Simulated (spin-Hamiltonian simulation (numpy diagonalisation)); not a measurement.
# Magnetometry of isolated spins: a spin-3/2 vacancy

Computed from a spin Hamiltonian for a spin-3/2 vacancy in a powder, as isolated centres without exchange between them. Spin S = 3/2; g = 2.0039; D = 4.19 MHz. χ is taken as moment over field at 0.5 T.

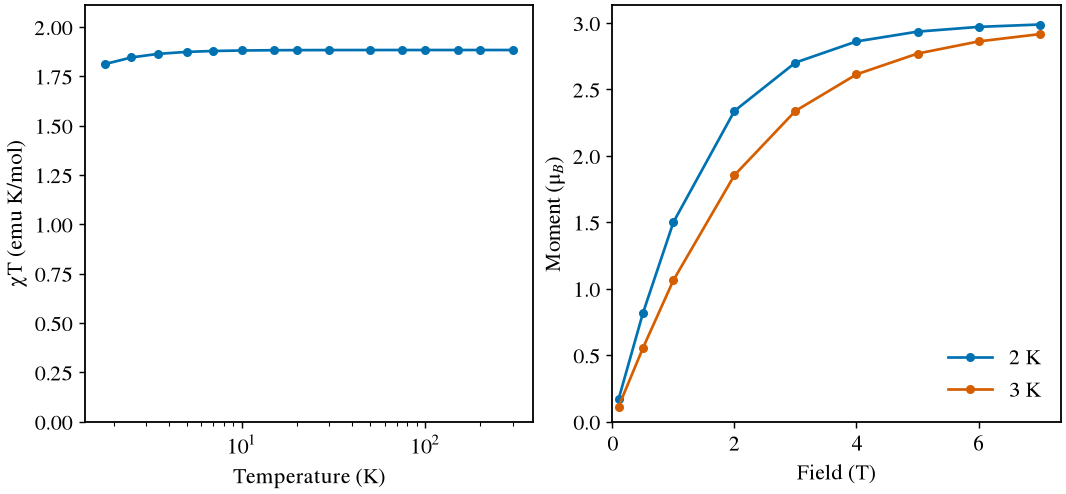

At 300 K χT is 1.883 emu K/mol, an effective moment of 3.88 μ_B. Free spins with S = 3/2 and these g values give the same: N_A μ_B² g² S(S + 1)/3k_B = 1.883. On cooling to 1.8 K it falls by 3.8 %. The field of 0.5 T used here begins to saturate the spins at such temperatures, which accounts for it. At 2 K and 7 T the moment is 2.99 μ_B, close to the saturation value g S = 3.01 μ_B.
